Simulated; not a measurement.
**Run report: SnO$_{2}$, geometry relaxation (part 1 of 2)**

System: SnO$_{2}$ (slab, 6 atoms in the cell).
Method: DFT PBE+D3(BJ), scalar-relativistic, plane waves, PAW.

The run did not end well. The input holds or restrains some coordinates. Forces given for the steps count only the free coordinates. It belongs to a series of runs on one base structure; here: bilayer, upper layer turned by 180 degrees and shifted by (0.5, 0). Figures and captions count atoms from 1; the log counts them from 0 in places.

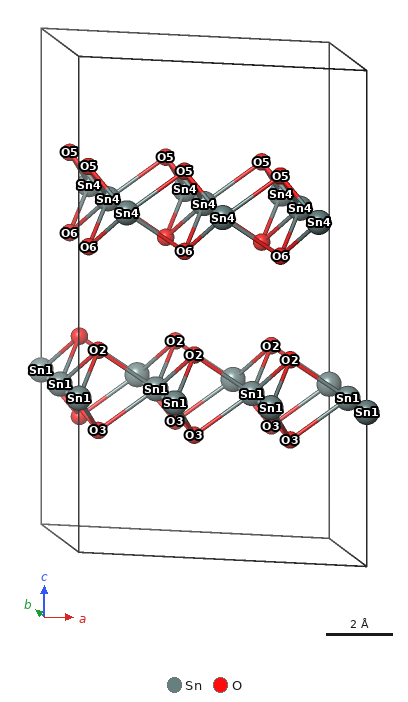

The structure as given in the input (ball-and-stick view of the 3 × 2 repeat of the cell, with the vacuum cut short, seen slightly off an axis; atoms are numbered from 1 in the order of the input). An atom can appear more than once, as a periodic image.

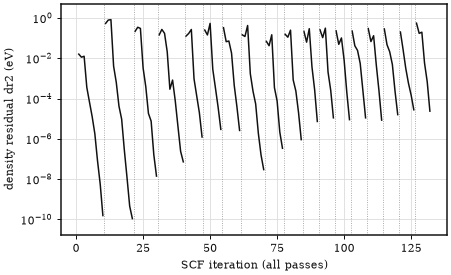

Convergence of the self-consistent field: density residual dr2 against the SCF iteration. Dotted lines part the SCF passes that the log prints in full.

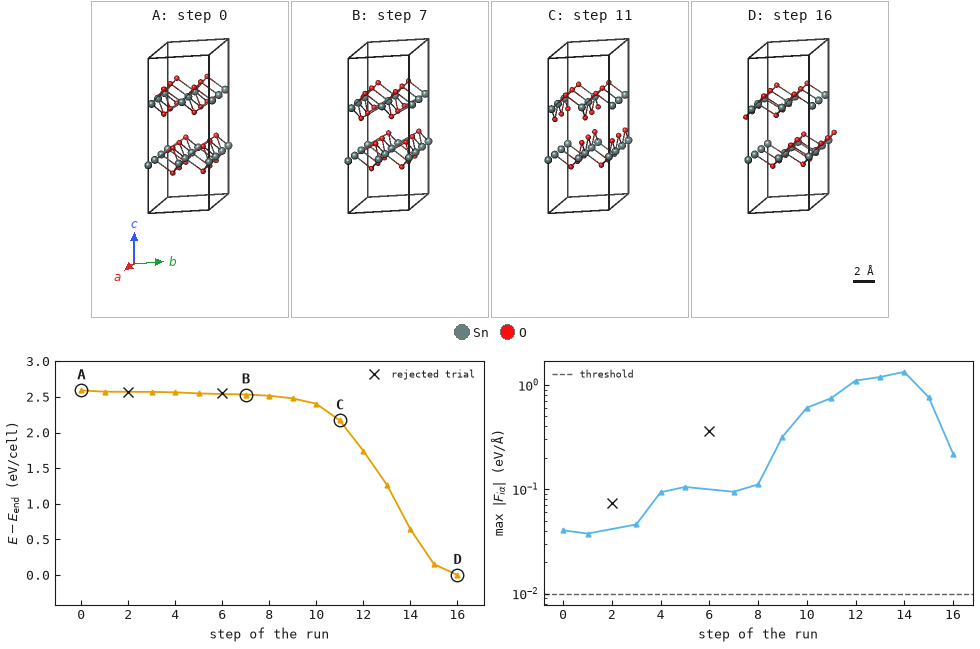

Frames of the restrained relaxation (ball-and-stick view of the 3 × 2 repeat of the cell, with the vacuum cut short, seen slightly off an axis) above the curves, on which the letters mark them (the first geometry is step 0 here and step 1 in the log).

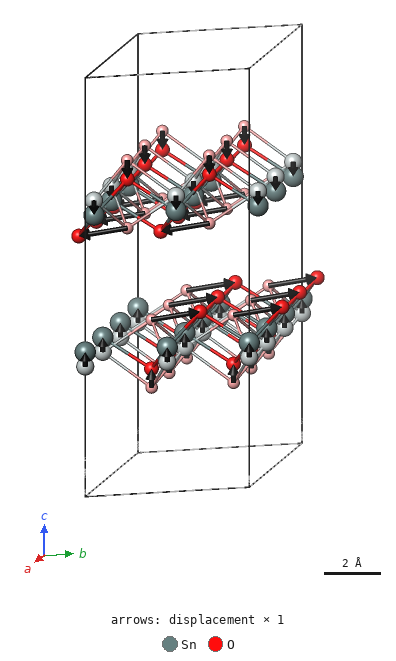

Start (faint) and end (solid) with the displacements as black arrows, at true length (ball-and-stick view of the 3 × 2 repeat of the cell, with the vacuum cut short, seen slightly off an axis). The run was cut off at its time limit before the relaxation converged, so the last structure is only a point on the way. Over 16 geometry steps the energy falls by 2.592 eV per cell of the calculation. The largest force component goes from 0.04 to 0.22 eV/Å. The line search rejected the trial steps at points 2, 6 (counted from 0) and went back. The largest moves, 1.81 Å, are those of O2 and O6. By element the largest moves are O 1.81 Å, Sn 0.53 Å. The lattice vectors keep their values. Among the contacts that change: Sn1–O2 3.775 → 2.085 Å, Sn1–O3 2.167 → 2.084 Å. New bonds form: Sn1–O2 (3.77 → 2.08 Å), Sn4–O6 (3.77 → 2.08 Å). Bonds break: Sn1–O2 (2.17 → 3.71 Å), Sn4–O6 (2.17 → 3.71 Å). Among the angles that change: O5–Sn4–O6 131.4° → 179.5°, O5–Sn4–O6 131.4° → 84.3°, O5–Sn4–O6 69.2° → 83.9°. (Atoms are counted from 1 in the order of the input.)

The input and output of the run follow.

Input:
```yaml
crystal:
  lattice:
    - [3.0903697235, 0.0, 0.0]
    - [-1.5451848618, 2.6763386877, 0.0]
    - [0.0, 0.0, 42.4438987264]
  atoms:
    - { symbol: Sn, position: [0.0, 0.0, 0.4321342424] }
    - { symbol: O, position: [0.3333333333, 0.6666666667, 0.4611251546] }
    - { symbol: O, position: [0.3333333333, 0.6666666667, 0.4031433303] }
    - { symbol: Sn, position: [0.5, 0.0, 0.5678657576] }
    - { symbol: O, position: [0.1666666667, 0.3333333333, 0.5968566697] }
    - { symbol: O, position: [0.1666666667, 0.3333333333, 0.5388748454] }
  periodic: [true, true, false]
basis:
  ecutwfc: 420
kpoints:
  mp_grid: { grid: [12, 12, 1] }
  band_path:
    path:
      - [0, 0, 0]
      - [0.5, 0, 0]
      - [0.3333333333333, 0.3333333333333, 0]
      - [0, 0, 0]
    npoints: 8
hamiltonian:
  xc: pbe
  dispersion: d3bj
scf:
  occupations: { method: gaussian, width: 0.02 }
output:
  forces: true
  stress: true
  eigenvalues: true
  write_density: true
  write_potential: true
  elf: true
  volumetric_format: npy
relax:
  adjacent_minimum: "off"
  f_tol: 0.01
  max_steps: 50
  constraints: [{ sites: [0, 3], fix: xy }]
```

Run as:
```bash
dft run input.yaml --threads 1 --pin off --max-ram 2560MiB --backend cpu --events-out ev --progress --plain --runs-dir out
```

What the program printed:
```
Warning: output.stress: scf.convergence.dr2_threshold = 1e-7 eV (the SCF's general default) is looser than the 6e-10 eV advised for a printed stress (1e-10 eV for each atom of the cell: 6). What an SCF threshold leaves in a stress goes as its square root, and in the free energy as the threshold itself, and one threshold admits the most on a small cell: of the crystals measured, under no hybrid functional and no lock of the moments, on runs that ended without the residual-converged pass, on stresses that held no estimate of that error, the worst erred by over 100 MPa in a component at 1e-7 eV an atom and by under 5 at 1e-10. Every solve of this run answers to scf.convergence.dr2_threshold, and the tensor of one is reported: a single SCF on the reported geometry and on this run's grids (its basis.xc_grid and basis.ecutrho_ratio typed), with scf.convergence.dr2_threshold at 6e-10 eV or tighter, prints it and tightens no other solve. Else set scf.convergence.dr2_threshold to 6e-10 eV or tighter. The threshold is an SCF's pass mark: one that does not reach it within its budget of iterations ends unconverged, or closes short of it on a stop that the run arms, and scf.convergence.dr2_threshold's page says what that costs each kind of run
Engine: dft, x86_64-unknown-linux-gnu
Pseudopotentials: kind: paw
Pseudopotential: Sn, paw, valence charge 14, recommended cutoff 420 eV (normal), Sn.paw
Pseudopotential: O, paw, valence charge 6, recommended cutoff 420 eV (normal), O.paw
Functional definition: PBE
  parameter kappa = 0.804
  parameter beta = 0.06672455060314922
  exchange = pbe_x(kappa = kappa, mu = beta*pi^2/3)
  correlation = pbe_c(beta = beta)
Crystal: 6 atoms, lattice volume = 351.048 Å³
Basis set: ecut = 420 eV, 6813 PW (Γ), exchange–correlation on 48×48×576 points (8 copies of the dense FFT grid, shifted against one another)
Bands: 32, of which v1, the nominal top of the filled ones, is band 26 counted from 1 (25 counted from 0)
Symmetry: 4 space group operations
Space group: C2/m (ITA 12), of the structure as read, at distance tolerance 7.1e-5 Å
k-points: 43 of 144
Non-local potential: Sn, projectors of the file, l = 0: 2, l = 1: 2, l = 2: 2, l = 3: 2
Non-local potential: O, projectors of the file, l = 0: 2, l = 1: 2, l = 2: 1
PAW form: soft (Blöchl's): semilocal exchange-correlation on the pseudo side does not see the compensation charge
PAW one-centre angular grid: Sn, 590 points (default); XC on 64 Gauss nodes
PAW one-centre angular grid: O, 110 points (default); XC on 64 Gauss nodes
Initial density: superposition of atomic densities (neutral atoms: chi_scale 0, normalization atom), corrected by the library's trained network
Initial wavefunctions: pseudopotential atomic-orbital guess
Functional: x = pbe(κ = 0.804, μ = 0.2195149727645171), c = pbe(β = 0.06672455060314922)
SCF iter   1: F=—  HF=-14314.967501 eV  |F-HF|=—  |Δ(HF+E_count)|=         —  Δρ=2.50e-3  dr2=1.62e-2  ethr=1.77e-3  ⟨swp⟩=17.1  Hψ=11254  notcnv=0
preconditioner: auto → Resta (q_TF=auto, 1.985 Å⁻¹)  ε∞=1.6  [insulator: Δε(μ)=0.523 eV  Ē_g=17.802 eV  σ=0.020 eV  W_gap=1.00  n_scr=26 (ndim 8)  ℏωp=14.3 eV  f_vac=0.752  D(μ)=0.00/eV (n_scr^D=0)  ε∞_Penn≈1.6  vacuum switching on, ρ_ref=2.3e-2 e/Å³]
SCF iter   2: F=—  HF=-14314.966632 eV  |F-HF|=—  |Δ(HF+E_count)|=   8.69e-4  Δρ=1.74e-3  dr2=1.14e-2  ethr=3.12e-5  ⟨swp⟩=4.7  Hψ=4466  notcnv=0  defer=83
SCF iter   3: F=—  HF=-14314.966624 eV  |F-HF|=—  |Δ(HF+E_count)|=   7.26e-6  Δρ=1.47e-3  dr2=1.27e-2  ethr=2.18e-5  ⟨swp⟩=3.7  Hψ=2530  notcnv=0  defer=83
SCF iter   4: F=—  HF=-14314.965357 eV  |F-HF|=—  |Δ(HF+E_count)|=   1.27e-3  Δρ=4.30e-4  dr2=3.63e-4  ethr=2.18e-5  ⟨swp⟩=2.6  Hψ=1800  notcnv=0  defer=83
SCF iter   5: F=—  HF=-14314.965526 eV  |F-HF|=—  |Δ(HF+E_count)|=   1.69e-4  Δρ=1.44e-4  dr2=6.72e-5  ethr=6.99e-7  ⟨swp⟩=4.2  Hψ=3433  notcnv=0  defer=83
SCF iter   6: F=—  HF=-14314.965537 eV  |F-HF|=—  |Δ(HF+E_count)|=   1.11e-5  Δρ=6.20e-5  dr2=1.28e-5  ethr=1.29e-7  ⟨swp⟩=3.7  Hψ=3153  notcnv=0  defer=83
iter 7 did not close the SCF: its close was put off until two iterations running show no level that it waits for move by more than its bar (scf_convergence_deferred on its scf_iter line)
SCF iter   7: F=-14314.965537 eV  HF=-14314.965538 eV  |F-HF|=8.50e-7  |Δ(HF+E_count)|=   9.57e-7  Δρ=2.29e-5  dr2=1.80e-6  ethr=4.81e-9  ⟨swp⟩=31.9  Hψ=20699  notcnv=0
iter 8 did not close the SCF: its close was put off until two iterations running show no level that it waits for move by more than its bar (scf_convergence_deferred on its scf_iter line)
SCF iter   8: F=-14314.965539 eV  HF=-14314.965539 eV  |F-HF|=5.76e-8  |Δ(HF+E_count)|=   3.87e-7  Δρ=5.65e-6  dr2=8.12e-8  ethr=3.45e-9  ⟨swp⟩=19.8  Hψ=16233  notcnv=0
iter 9 did not close the SCF: its close was put off until two iterations running show no level that it waits for move by more than its bar (scf_convergence_deferred on its scf_iter line)
SCF iter   9: F=-14314.965539 eV  HF=-14314.965539 eV  |F-HF|=2.34e-9  |Δ(HF+E_count)|=   8.04e-9  Δρ=1.46e-6  dr2=5.75e-9  ethr=1.56e-10  ⟨swp⟩=12.7  Hψ=12993  notcnv=0
SCF iter  10: F=-14314.965539 eV  HF=-14314.965539 eV  |F-HF|=1.82e-12  |Δ(HF+E_count)|=   1.58e-9  Δρ=2.34e-7  dr2=1.56e-10  ethr=1.11e-11  ⟨swp⟩=12.5  Hψ=12384  notcnv=0
SCF 1 converged in 10 iterations: F = -14314.965539 eV  dr2 = 1.56e-10
  greatest PAW one-centre occupation: 0.994 electrons in one spin orbital (limit 2), on the Sn atom at site 3 (counted from 0), in its partial waves of l = 2
relax step   1: F+E_penalty+E_count = -14314.96553869 eV  Δ(F+E_penalty+E_count) = +0.000e0 eV  max|allowed force component| = 4.038e-2 eV/Å  Δτ_max = 0.0000 Å  (10 SCF iters, dr2 threshold 2.50e-6 eV, accepted)
Initial density: handed on by an earlier stage of this run
Initial wavefunctions: those handed on with the density
iter 1 solved again at ethr=1.04e-3 eV; its pass at ethr=3.10e-3 eV (dr2=5.40e-1 eV) is discarded
SCF iter   1: F=—  HF=-14315.101134 eV  |F-HF|=—  |Δ(HF+E_count)|=         —  Δρ=1.83e-2  dr2=5.39e-1  ethr=1.04e-3  ⟨swp⟩=1.6  Hψ=8692  notcnv=0  defer=66
preconditioner: auto → Resta (q_TF=auto, 1.985 Å⁻¹)  ε∞=1.6  [insulator: Δε(μ)=0.479 eV  Ē_g=17.871 eV  σ=0.020 eV  W_gap=1.00  n_scr=26 (ndim 8)  ℏωp=14.3 eV  f_vac=0.752  D(μ)=0.00/eV (n_scr^D=0)  ε∞_Penn≈1.6  vacuum switching on, ρ_ref=2.3e-2 e/Å³]
SCF iter   2: F=—  HF=-14315.070468 eV  |F-HF|=—  |Δ(HF+E_count)|=   3.07e-2  Δρ=1.40e-2  dr2=7.94e-1  ethr=1.04e-3  ⟨swp⟩=3.9  Hψ=2433  notcnv=0  defer=66
SCF iter   3: F=—  HF=-14315.079312 eV  |F-HF|=—  |Δ(HF+E_count)|=   8.84e-3  Δρ=1.17e-2  dr2=8.36e-1  ethr=1.04e-3  ⟨swp⟩=4.6  Hψ=2877  notcnv=0  defer=66
SCF iter   4: F=—  HF=-14314.985167 eV  |F-HF|=—  |Δ(HF+E_count)|=   9.41e-2  Δρ=1.39e-3  dr2=4.10e-3  ethr=1.04e-3  ⟨swp⟩=3.2  Hψ=2251  notcnv=0  defer=79
SCF iter   5: F=—  HF=-14314.984482 eV  |F-HF|=—  |Δ(HF+E_count)|=   6.85e-4  Δρ=5.90e-4  dr2=6.33e-4  ethr=7.88e-6  ⟨swp⟩=4.7  Hψ=4281  notcnv=0  defer=83
SCF iter   6: F=—  HF=-14314.984466 eV  |F-HF|=—  |Δ(HF+E_count)|=   1.59e-5  Δρ=1.45e-4  dr2=4.22e-5  ethr=1.22e-6  ⟨swp⟩=3.1  Hψ=2935  notcnv=0  defer=83
SCF iter   7: F=—  HF=-14314.984576 eV  |F-HF|=—  |Δ(HF+E_count)|=   1.11e-4  Δρ=6.55e-5  dr2=9.61e-6  ethr=8.11e-8  ⟨swp⟩=3.6  Hψ=3519  notcnv=0  defer=83
SCF iter   8: F=—  HF=-14314.984577 eV  |F-HF|=—  |Δ(HF+E_count)|=   3.11e-7  Δρ=1.23e-5  dr2=2.81e-7  ethr=1.85e-8  ⟨swp⟩=3.2  Hψ=3016  notcnv=0  defer=83
iter 9 did not close the SCF: its close was put off until two iterations running show no level that it waits for move by more than its bar (scf_convergence_deferred on its scf_iter line)
SCF iter   9: F=-14314.984577 eV  HF=-14314.984577 eV  |F-HF|=5.86e-9  |Δ(HF+E_count)|=   2.40e-7  Δρ=2.29e-6  dr2=1.21e-8  ethr=1.96e-10  ⟨swp⟩=32.2  Hψ=18217  notcnv=0
iter 10 did not close the SCF: its close was put off until two iterations running show no level that it waits for move by more than its bar (scf_convergence_deferred on its scf_iter line)
SCF iter  10: F=-14314.984577 eV  HF=-14314.984577 eV  |F-HF|=2.26e-10  |Δ(HF+E_count)|=   1.05e-8  Δρ=4.78e-7  dr2=4.55e-10  ethr=2.32e-11  ⟨swp⟩=11.9  Hψ=12236  notcnv=0
SCF iter  11: F=-14314.984577 eV  HF=-14314.984577 eV  |F-HF|=2.73e-11  |Δ(HF+E_count)|=  5.84e-10  Δρ=1.82e-7  dr2=1.10e-10  ethr=1.00e-12  ⟨swp⟩=10.3  Hψ=11234  notcnv=0
SCF 2 converged in 11 iterations: F = -14314.984577 eV  dr2 = 1.10e-10
[... from here on the iterations of each SCF are left out, up to the last one ...]
relax step   2: F+E_penalty+E_count = -14314.98457703 eV  Δ(F+E_penalty+E_count) = -1.904e-2 eV  max|allowed force component| = 3.757e-2 eV/Å  Δτ_max = 0.1950 Å  (11 SCF iters, dr2 threshold 1.02e-7 eV, accepted)
preconditioner: auto → Resta (q_TF=auto, 1.985 Å⁻¹)  ε∞=1.6  [insulator: Δε(μ)=0.331 eV  Ē_g=17.857 eV  σ=0.020 eV  W_gap=1.00  n_scr=26 (ndim 8)  ℏωp=14.3 eV  f_vac=0.757  D(μ)=0.00/eV (n_scr^D=0)  ε∞_Penn≈1.6  vacuum switching on, ρ_ref=2.3e-2 e/Å³]
SCF 3 converged in 9 iterations: F = -14314.982121 eV  dr2 = 1.42e-8
relax step   3: F+E_penalty+E_count = -14314.98212101 eV  Δ(F+E_penalty+E_count) = +2.456e-3 eV  max|allowed force component| = 7.430e-2 eV/Å  Δτ_max = 0.1241 Å  (9 SCF iters, rejected (line search))
preconditioner: auto → Resta (q_TF=auto, 1.985 Å⁻¹)  ε∞=1.6  [insulator: Δε(μ)=0.455 eV  Ē_g=17.837 eV  σ=0.020 eV  W_gap=1.00  n_scr=26 (ndim 8)  ℏωp=14.3 eV  f_vac=0.752  D(μ)=0.00/eV (n_scr^D=0)  ε∞_Penn≈1.6  vacuum switching on, ρ_ref=2.3e-2 e/Å³]
SCF 4 converged in 10 iterations: F = -14314.986938 eV  dr2 = 7.25e-8
relax step   4: F+E_penalty+E_count = -14314.98693767 eV  Δ(F+E_penalty+E_count) = -2.361e-3 eV  max|allowed force component| = 4.590e-2 eV/Å  Δτ_max = 0.0303 Å  (10 SCF iters, accepted)
preconditioner: auto → Resta (q_TF=auto, 1.985 Å⁻¹)  ε∞=1.6  [insulator: Δε(μ)=0.404 eV  Ē_g=17.845 eV  σ=0.020 eV  W_gap=1.00  n_scr=26 (ndim 8)  ℏωp=14.3 eV  f_vac=0.756  D(μ)=0.00/eV (n_scr^D=0)  ε∞_Penn≈1.6  vacuum switching on, ρ_ref=2.3e-2 e/Å³]
SCF 5 converged in 7 iterations: F = -14314.993256 eV  dr2 = 1.24e-6
relax step   5: F+E_penalty+E_count = -14314.99325553 eV  Δ(F+E_penalty+E_count) = -6.318e-3 eV  max|allowed force component| = 9.349e-2 eV/Å  Δτ_max = 0.0975 Å  (7 SCF iters, dr2 threshold 1.82e-6 eV, accepted)
preconditioner: auto → Resta (q_TF=auto, 1.985 Å⁻¹)  ε∞=1.6  [insulator: Δε(μ)=0.542 eV  Ē_g=17.866 eV  σ=0.020 eV  W_gap=1.00  n_scr=26 (ndim 8)  ℏωp=14.3 eV  f_vac=0.761  D(μ)=0.00/eV (n_scr^D=0)  ε∞_Penn≈1.6  vacuum switching on, ρ_ref=2.3e-2 e/Å³]
SCF 6 converged in 7 iterations: F = -14315.008419 eV  dr2 = 2.97e-6
relax step   6: F+E_penalty+E_count = -14315.00841910 eV  Δ(F+E_penalty+E_count) = -1.516e-2 eV  max|allowed force component| = 1.051e-1 eV/Å  Δτ_max = 0.1434 Å  (7 SCF iters, dr2 threshold 8.74e-6 eV, accepted)
preconditioner: auto → Resta (q_TF=auto, 1.985 Å⁻¹)  ε∞=1.6  [insulator: Δε(μ)=0.918 eV  Ē_g=17.889 eV  σ=0.020 eV  W_gap=1.00  n_scr=26 (ndim 8)  ℏωp=14.3 eV  f_vac=0.765  D(μ)=0.00/eV (n_scr^D=0)  ε∞_Penn≈1.6  vacuum switching on, ρ_ref=2.3e-2 e/Å³]
SCF 7 converged in 7 iterations: F = -14315.008056 eV  dr2 = 2.63e-6
relax step   7: F+E_penalty+E_count = -14315.00805615 eV  Δ(F+E_penalty+E_count) = +3.630e-4 eV  max|allowed force component| = 3.644e-1 eV/Å  Δτ_max = 0.1943 Å  (7 SCF iters, dr2 threshold 1.11e-5 eV, rejected (line search))
preconditioner: auto → Resta (q_TF=auto, 1.985 Å⁻¹)  ε∞=1.6  [insulator: Δε(μ)=0.725 eV  Ē_g=17.842 eV  σ=0.020 eV  W_gap=1.00  n_scr=26 (ndim 8)  ℏωp=14.3 eV  f_vac=0.760  D(μ)=0.00/eV (n_scr^D=0)  ε∞_Penn≈1.6  vacuum switching on, ρ_ref=2.3e-2 e/Å³]
SCF 8 converged in 9 iterations: F = -14315.024180 eV  dr2 = 2.99e-8
relax step   8: F+E_penalty+E_count = -14315.02418040 eV  Δ(F+E_penalty+E_count) = -1.576e-2 eV  max|allowed force component| = 9.452e-2 eV/Å  Δτ_max = 0.0971 Å  (9 SCF iters, accepted)
preconditioner: auto → Resta (q_TF=auto, 1.985 Å⁻¹)  ε∞=1.6  [insulator: Δε(μ)=0.902 eV  Ē_g=17.871 eV  σ=0.020 eV  W_gap=1.00  n_scr=26 (ndim 8)  ℏωp=14.3 eV  f_vac=0.761  D(μ)=0.00/eV (n_scr^D=0)  ε∞_Penn≈1.6  vacuum switching on, ρ_ref=2.3e-2 e/Å³]
SCF 9 converged in 7 iterations: F = -14315.040739 eV  dr2 = 3.42e-7
```

Cost: the PBE+D3(BJ) relaxation behind this (6 atoms in its input) was stopped at its time limit after 19 min of wall time on one thread of Intel Xeon at 2.7 GHz, with a peak memory of 0.77 GiB. The host was shared with other jobs. The program was a development build.
